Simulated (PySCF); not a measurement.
**C6H5BF2: NMR shielding calculation**

C6H5BF2, SMILES FC1=CBC=CC=C1F, computed with GIAO PBE0/pcSseg-1 NMR shielding, non-relativistic, gas phase (PySCF 2.14.0).

The geometry comes from this level: GFN2-xTB. Figures and captions count atoms from 1; the log counts them from 0 in places.

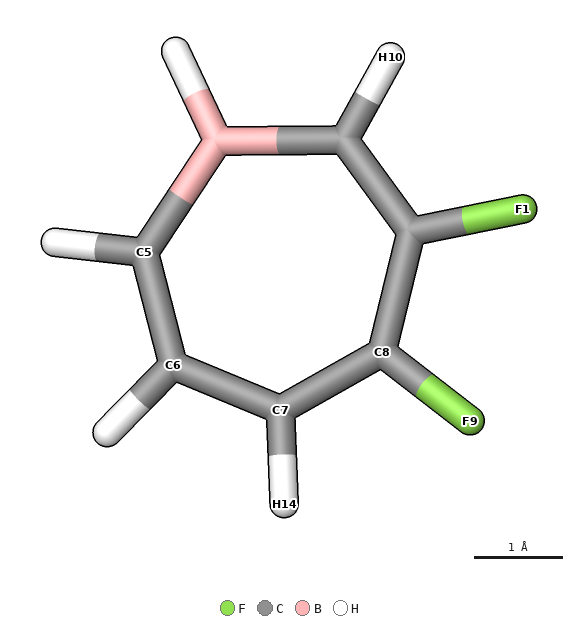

The input geometry (stick view, seen at a tilt; atoms are numbered from 1 in the order of the input).

The input:
```
{"job": {"kind": "nmr", "xc": "PBE0", "basis": "pcSseg-1"}, "charge": 0, "multiplicity": 1}
F      2.918627    -0.399863     0.017113
C      1.589409    -0.141737     0.011267
C      1.195784     1.154611     0.013478
B     -0.220018     1.717174     0.000028
C     -1.470635     0.841339    -0.016874
C     -1.580581    -0.517490    -0.015209
C     -0.554409    -1.486007    -0.005561
C      0.797260    -1.322393     0.004830
F      1.519895    -2.463943     0.009261
H      2.028769     1.849270     0.022756
H     -0.347631     2.882720    -0.001175
H     -2.426887     1.355640    -0.029530
H     -2.577015    -0.948214    -0.023176
H     -0.873247    -2.521582    -0.009374
```

The first line tells a small driver script what to run in PySCF; the rest is the geometry in Å.

Run as:
```bash
OMP_NUM_THREADS=1 python <driver script> task.json out
```

What the program printed:
```
coarse grid: 12880 points
cycle   1  E = -455.4061897360  dE =  1.499e+00  |g| = 7.495e-01  |ddm| = 3.701e+00
cycle   2  E = -455.1469285076  dE =  2.593e-01  |g| = 1.296e+00  |ddm| = 1.606e+00
cycle   3  E = -455.5254206190  dE = -3.785e-01  |g| = 1.306e-01  |ddm| = 1.115e+00
cycle   4  E = -455.5287904472  dE = -3.370e-03  |g| = 7.413e-02  |ddm| = 2.097e-01
cycle   5  E = -455.5301236166  dE = -1.333e-03  |g| = 1.979e-02  |ddm| = 8.192e-02
cycle   6  E = -455.5302083353  dE = -8.472e-05  |g| = 3.821e-03  |ddm| = 2.057e-02
cycle   7  E = -455.5302117523  dE = -3.417e-06  |g| = 8.977e-04  |ddm| = 3.511e-03
final grid: 128528 points
cycle   8  E = -455.5951027632  dE = -4.182e-05  |g| = 7.547e-03  |ddm| = 4.343e-02
cycle   9  E = -455.5950941178  dE =  8.645e-06  |g| = 1.059e-02  |ddm| = 1.566e-02
cycle  10  E = -455.5951163455  dE = -2.223e-05  |g| = 1.409e-03  |ddm| = 8.850e-03
cycle  11  E = -455.5951166733  dE = -3.278e-07  |g| = 2.222e-04  |ddm| = 1.373e-03
cycle  12  E = -455.5951166813  dE = -8.011e-09  |g| = 7.828e-05  |ddm| = 2.288e-04
cycle  13  E = -455.5951166825  dE = -1.177e-09  |g| = 3.746e-05  |ddm| = 9.886e-05
cycle  14  E = -455.5951166829  dE = -3.720e-10  |g| = 9.850e-06  |ddm| = 4.442e-05
```

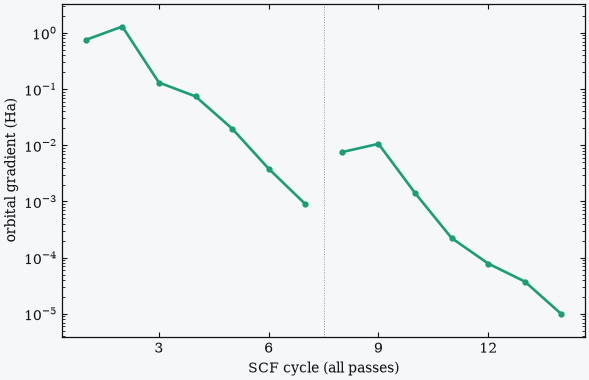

Convergence of the self-consistent field: orbital gradient against the SCF cycle. The dotted line marks the change from a coarse to the final integration grid. The first 7 cycles use a coarse grid, the final grid takes over at cycle 8, and the field converges after 14 cycles in all.

```
converged SCF energy = -455.5951166829

GIAO shielding tensors (ppm)
atom      isotropic    diamagn.    paramagn.     s11        s22        s33       span
  0 F      250.220     472.593    -222.373    165.389    258.246    327.027    161.638
  1 C       11.939     250.250    -238.310    -77.792     36.317     77.293    155.085
  2 C       47.332     261.554    -214.222    -66.662     35.386    173.273    239.935
  3 B       57.088     192.763    -135.675      7.043     28.382    135.838    128.795
  4 C       25.988     256.866    -230.878   -116.380     12.018    182.326    298.705
  5 C       36.464     255.501    -219.037    -83.527     26.447    166.473    250.000
  6 C       58.239     259.302    -201.063    -36.938     56.114    155.542    192.479
  7 C       18.892     252.911    -234.019    -61.388     33.874     84.190    145.578
  8 F      273.055     476.159    -203.104    205.297    273.678    340.190    134.893
  9 H       23.295      29.331      -6.036     20.395     20.810     28.680      8.285
 10 H       25.167      30.089      -4.922     23.373     24.038     28.089      4.716
 11 H       23.041      29.998      -6.957     20.083     21.241     27.798      7.715
 12 H       23.479      29.694      -6.215     19.402     23.431     27.604      8.202
 13 H       23.952      29.462      -5.511     19.809     23.260     28.786      8.976
```

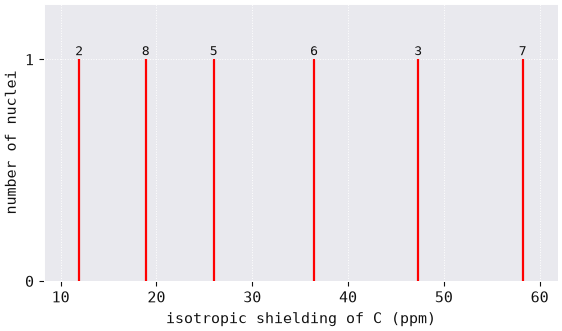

Isotropic shieldings of the carbon nuclei in this fixed geometry, labelled by atom number; shielding grows to the right, so chemical shift grows to the left. The least shielded is C2 (11.9 ppm), the most shielded C7 (58.2 ppm).

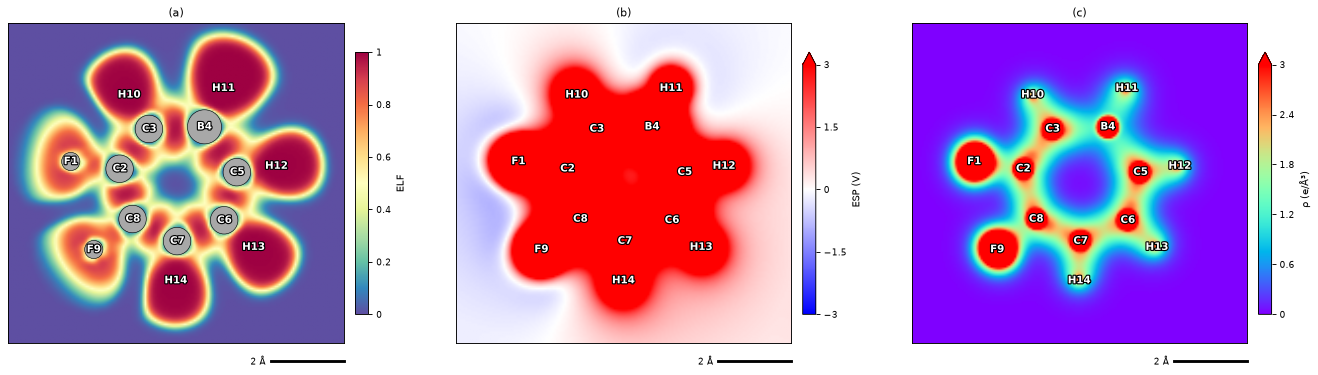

(a) ELF; (b) electrostatic potential; (c) electron density on the molecular plane. Grey discs, where drawn, cover atomic cores. C–C (1.35 Å): ρ is about 2.2 e/Å³ halfway; the ELF peaks at about 0.95 between the atoms (a double or triple bond). C–C (1.41 Å): ρ at the midpoint is about 2 e/Å³; the ELF peaks at about 0.95 between the atoms (localised, shared-pair bonding).

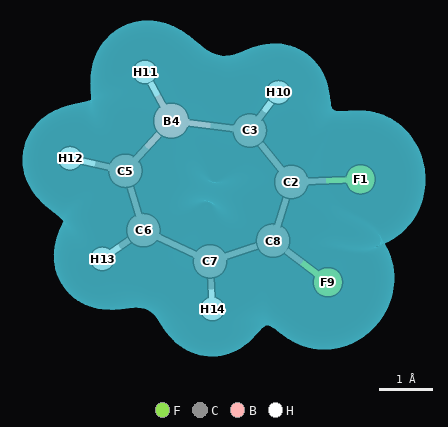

Isosurface of the electron density at 0.05 e/Å³ (cyan), seen at a tilt. At this value the surface is in one piece. On the grid the lowest density along these lines, outside the cores, is 1.8 e/Å³ (C–F, 1.35 Å), 2.2 e/Å³ (C–C, 1.35 Å), 1.3 e/Å³ (C–B, 1.52 Å) and 1.9 e/Å³ (C–H, 1.08 Å).

Results in brief:

- outcome: converged
- total energy: −455.595117 hartree
- HOMO: −7.52 eV
- LUMO: −2.37 eV
- dipole moment: 2.10 D
- isotropic shielding, F: 250.2 to 273.1 ppm
- isotropic shielding, C: 11.9 to 58.2 ppm
- isotropic shielding, B: 57.1 ppm
- isotropic shielding, H: 23.0 to 25.2 ppm
- hardware: 1 CPU thread, shared host
- wall time: 22 s
- peak memory: 0.8 GiB

Hardware: one thread of Arm Neoverse V2. The machine was shared with other jobs.
